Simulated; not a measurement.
# Which axis? Three views of Ba₃PbO

Ba₃PbO (space group R3̄c, No. 167), with a = 7.661 Å and c = 18.738 Å. Cell and atoms were relaxed with PBEsol.

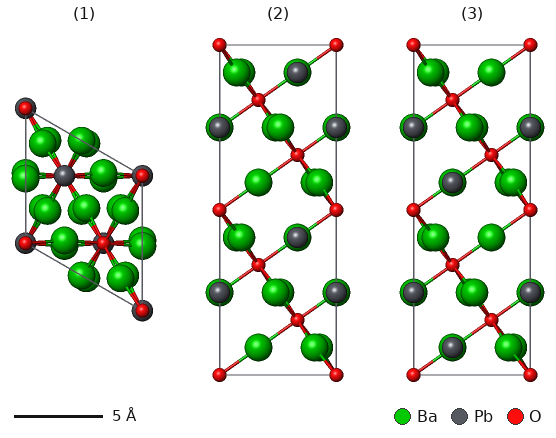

**Which panel looks down c?** Panel (1). Down c the outline of a hexagonal cell is a rhombus with angles of 60° and 120°, 7.66 Å on a side. The other two show rectangles of 6.63 by 18.74 Å, since a and b make an angle of 120° and so one of them is seen foreshortened.

Atoms that lie behind one another merge in such a view: the 50 balls drawn show at 30 places down a, 30 places down b and 28 places down c.

The structure was constructed for the calculation and doesn't come from an experiment.

Cost of the run (cell relaxation, PBEsol, Ba3PbO, 10 atoms, k-mesh 6×6×6, cutoff 420 eV): 17 s of wall time on 8 threads of Arm Neoverse V1, shared host.
